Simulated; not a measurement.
A series of calculations on C2H11NOSi2

**1. Relaxation**

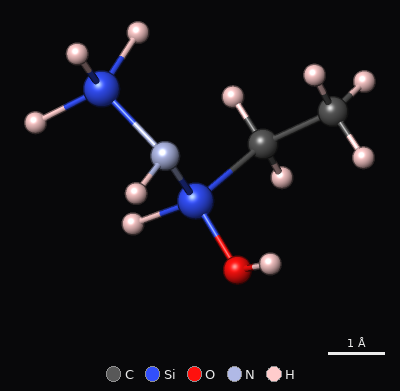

This is the input geometry for a relaxation of C₂H₁₁NOSi₂. A ball-and-stick model, seen at a tilt.

The run was meant to prepare an end point of a later path (torsion) calculation, from a guessed geometry; whether the relaxed structure still is that end point isn't judged here.

The calculation used RKS B3LYP-D4/6-31G.

Input
```yaml
crystal:
  periodic: [false, false, false]
  atoms:
    - { symbol: C, position_ang: [1.6863, -1.2597, -0.8387] }
    - { symbol: C, position_ang: [1.0866, 0.1975, -0.991] }
    - { symbol: Si, position_ang: [-0.7646, 0.4142, -0.6658] }
    - { symbol: O, position_ang: [-1.5888, -0.5053, -1.6612] }
    - { symbol: "N", position_ang: [-1.225, -0.1673, 0.8376] }
    - { symbol: Si, position_ang: [-0.7308, 0.8928, 2.0976] }
    - { symbol: H, position_ang: [1.1597, -1.9063, -1.5277] }
    - { symbol: H, position_ang: [1.5546, -1.5767, 0.1633] }
    - { symbol: H, position_ang: [2.7107, -1.2127, -1.0457] }
    - { symbol: H, position_ang: [1.2909, 0.5467, -1.9883] }
    - { symbol: H, position_ang: [1.6526, 0.8631, -0.3096] }
    - { symbol: H, position_ang: [-1.1365, 1.8254, -0.7975] }
    - { symbol: H, position_ang: [-1.6274, -1.4451, -1.5325] }
    - { symbol: H, position_ang: [-2.2674, -0.1726, 0.8773] }
    - { symbol: H, position_ang: [0.7457, 0.9586, 2.1223] }
    - { symbol: H, position_ang: [-1.363, 2.2335, 1.9369] }
    - { symbol: H, position_ang: [-1.2027, 0.3133, 3.3633] }
basis:
  gaussian: { orbitals: "6-31G" }
hamiltonian:
  xc: b3lyp
  dispersion: d4
relax:
  f_tol: 0.015
  max_steps: 40
output:
  orbitals: {}
```

Launched with:
```bash
dft run input.yaml --threads 1 --pin off --max-ram 2048MiB --backend cpu --events-out ev --progress --plain --runs-dir out
```

Q: Where does the relaxation end?

A: The energy falls by 1.622 eV in 32 geometry steps. Largest force component: 3.9 eV/Å at the start, 0.011 eV/Å at the end. The atom that moves furthest after the best rigid fit is H16 (2.37 Å). Largest moves by element: H 2.37 Å, N 0.78 Å, O 0.54 Å, Si 0.52 Å, C 0.46 Å. Some distances before and after: Si3–Si6 2.805 → 3.222 Å, Si3–O4 1.586 → 1.734 Å, Si3–N5 1.676 → 1.774 Å, N5–Si6 1.719 → 1.784 Å. Among the angles between lasting bonds that change: Si3–N5–Si6 111.4° → 129.8°, O4–Si3–H12 111.7° → 101.3°, O4–Si3–N5 102.7° → 112.9°. The run took 4.2 min on 1 thread of Arm Neoverse V2, on a shared host, peak memory 0.22 GiB.

History of the run:

```csv
step,"E − E(0), eV","largest force component, eV/Å"
0,0.0000,3.9234
1,-1.0888,1.8189
2,-1.4015,1.1523
3,-1.4531,1.6981
4,-1.5204,0.4033
5,-1.5468,0.0884
6,-1.5612,0.2372
7,-1.5679,0.2163
8,-1.5750,0.3350
9,-1.5759,0.4686
10,-1.5843,0.0513
11,-1.5872,0.1084
12,-1.5892,0.1828
13,-1.5914,0.1942
15,-1.5948,0.1143
16,-1.5972,0.1061
17,-1.5990,0.1918
18,-1.6018,0.1373
19,-1.6062,0.0396
20,-1.6079,0.1336
22,-1.6115,0.0298
23,-1.6126,0.1184
24,-1.6144,0.0378
25,-1.6145,0.1217
26,-1.6165,0.0401
27,-1.6177,0.1206
29,-1.6208,0.0273
30,-1.6217,0.0274
31,-1.6219,0.0210
32,-1.6220,0.0108
```

Final geometry:

```xyz
17

C     1.6362   -0.8490   -0.6492
C     0.9436    0.4631   -1.0691
Si   -0.9608    0.4070   -0.9741
O    -1.5585   -1.0409   -1.7188
N    -1.4566    0.5678    0.7219
Si   -0.4814    0.4531    2.2118
H     1.2864   -1.6888   -1.2610
H     1.4450   -1.0991    0.4011
H     2.7229   -0.7797   -0.7745
H     1.2063    0.7001   -2.1081
H     1.3011    1.3024   -0.4587
H    -1.6300    1.4594   -1.8011
H    -1.4244   -1.9253   -1.3409
H    -2.4464    0.7334    0.8741
H    -0.0776   -0.9564    2.5625
H     0.7848    1.2525    2.0851
H    -1.3097    0.9997    3.3392
```

After the run, drawn alike:

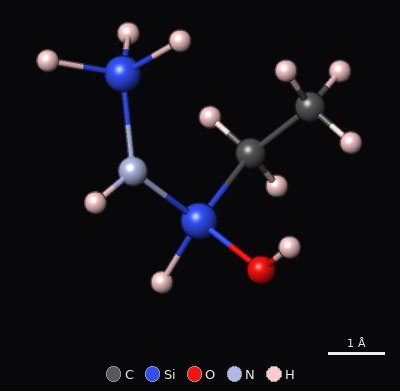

Limits of the set-up: the basis has no polarisation functions, which atoms past neon need.

**2. Relaxation**

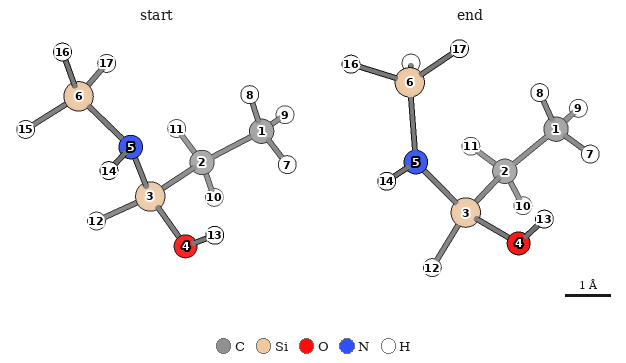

The structure of C2H11NOSi2 before (left) and after (right) a relaxation, at one scale.

Style: ball-and-stick. Shown at a tilt.

The run was meant to prepare an end point of a later path (torsion) calculation, from a guessed geometry; whether the relaxed structure still is that end point isn't judged here.

Level of theory: RKS B3LYP-D4/6-31G.

The input:
```yaml
crystal:
  periodic: [false, false, false]
  atoms:
    - { symbol: C, position_ang: [1.6863, -1.2597, -0.8387] }
    - { symbol: C, position_ang: [1.0866, 0.1975, -0.991] }
    - { symbol: Si, position_ang: [-0.7646, 0.4142, -0.6658] }
    - { symbol: O, position_ang: [-1.5888, -0.5053, -1.6612] }
    - { symbol: "N", position_ang: [-1.225, -0.1673, 0.8376] }
    - { symbol: Si, position_ang: [-0.7308, 0.8928, 2.0976] }
    - { symbol: H, position_ang: [1.1597, -1.9063, -1.5277] }
    - { symbol: H, position_ang: [1.5546, -1.5767, 0.1633] }
    - { symbol: H, position_ang: [2.7107, -1.2127, -1.0457] }
    - { symbol: H, position_ang: [1.2909, 0.5467, -1.9883] }
    - { symbol: H, position_ang: [1.6526, 0.8631, -0.3096] }
    - { symbol: H, position_ang: [-1.1365, 1.8254, -0.7975] }
    - { symbol: H, position_ang: [-1.6274, -1.4451, -1.5325] }
    - { symbol: H, position_ang: [-2.2674, -0.1726, 0.8773] }
    - { symbol: H, position_ang: [-1.28931, 2.23775, 1.84427] }
    - { symbol: H, position_ang: [-1.12415, 0.34882, 3.42889] }
    - { symbol: H, position_ang: [0.73628, 0.96996, 2.05031] }
basis:
  gaussian: { orbitals: "6-31G" }
hamiltonian:
  xc: b3lyp
  dispersion: d4
relax:
  f_tol: 0.015
  max_steps: 40
output:
  orbitals: {}
```

Run as
```bash
dft run input.yaml --threads 1 --pin off --max-ram 2048MiB --backend cpu --events-out ev --progress --plain --runs-dir out
```

What changed between the two?

The energy falls by 1.618 eV in 29 accepted moves (30 points after the start). The largest force component goes from 4 to 0.0049 eV/Å. The line search rejected the trial step at point 28 of the run, counted from 0. The atom that moves furthest after the best rigid fit is H15 (2.33 Å). Largest moves by element: H 2.33 Å, N 0.78 Å, O 0.54 Å, Si 0.52 Å, C 0.44 Å. Some distances before and after: Si3–Si6 2.805 → 3.223 Å, Si3–O4 1.586 → 1.735 Å, Si3–N5 1.676 → 1.774 Å, N5–Si6 1.719 → 1.784 Å. Among the angles between lasting bonds that change: Si3–N5–Si6 111.4° → 129.8°, O4–Si3–H12 111.7° → 101.3°, O4–Si3–N5 102.7° → 112.9°.

Limits of the set-up: the basis has no polarisation functions, which atoms past neon need.

**3. Path**

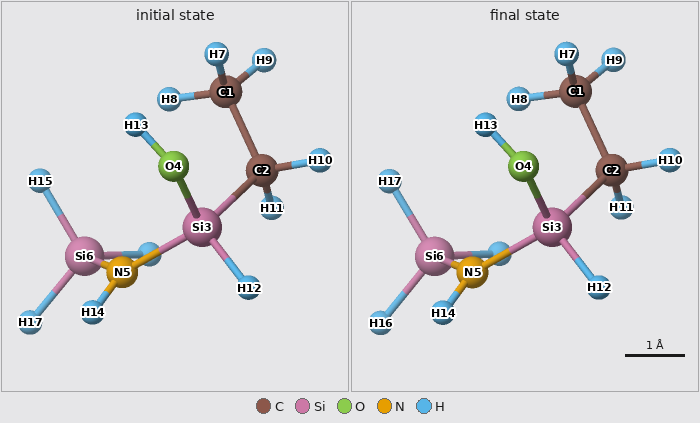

The two relaxed end points of a path for C₂H₁₁NOSi₂. A ball-and-stick model, seen from a free direction.

Computed with RKS B3LYP-D4/6-31G.

Run with 5 movable images; climbing image; force threshold 0.05 eV/Å; iteration limit 20.

Start:
```xyz
17

C     1.6912   -0.7599   -0.6180
C     0.9380    0.5142   -1.0505
Si   -0.9622    0.3570   -0.9921
O    -1.4678   -1.1193   -1.7490
N    -1.4982    0.4887    0.6941
Si   -0.5471    0.4235    2.2025
H     1.3981   -1.6162   -1.2369
H     1.4934   -1.0215    0.4282
H     2.7748   -0.6329   -0.7224
H     1.2077    0.7665   -2.0841
H     1.2387    1.3704   -0.4328
H    -1.6702    1.3737   -1.8313
H    -1.2942   -1.9959   -1.3691
H    -2.4981    0.6013    0.8273
H    -0.0758   -0.9632    2.5600
H     0.6771    1.2892    2.1005
H    -1.4246    0.9237    3.3140
```

End:
```xyz
17

C     1.6185   -0.9289   -0.5812
C     0.9848    0.3929   -1.0598
Si   -0.9220    0.4060   -1.0112
O    -1.5516   -1.0472   -1.7189
N    -1.4512    0.6437    0.6655
Si   -0.5172    0.5479    2.1826
H     1.2560   -1.7744   -1.1777
H     1.3891   -1.1398    0.4701
H     2.7100   -0.9014   -0.6769
H     1.2820    0.5873   -2.0984
H     1.3570    1.2379   -0.4663
H    -1.5356    1.4496   -1.8907
H    -1.4546   -1.9204   -1.3051
H    -2.4379    0.8485    0.7867
H     0.7821    1.2915    2.0580
H    -1.3498    1.1680    3.2677
H    -0.1786   -0.8618    2.5959
```

Question: Predict the minimum-energy path and its barrier.

Answer: The barrier is about 0.80 kcal/mol in both directions, with image 3 at the top; the ends have the same energy. The motion is a rotation about the N5–Si6 bond by about 120°. No bond forms or breaks between the ends. Bond angles that change up to the highest image, for instance: N5–Si6–H15 113.6° → 109.0°, N5–Si6–H17 107.6° → 110.3°. The band converged in 18 iterations, with a climbing image at the top.

Energies of the converged images:

```tsv
image	path (Å)	E (kcal/mol)
0	0.00	0.00
1	1.00	0.20
2	2.00	0.53
3	3.00	0.80
4	3.74	0.62
5	4.47	0.25
6	5.21	0.00
```

The geometry at the top of the path:

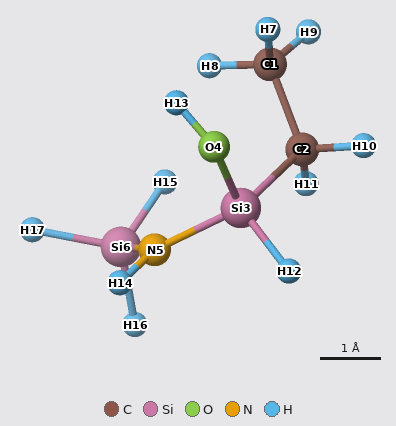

Limits of the set-up: the basis has no polarisation functions, which atoms past neon need.
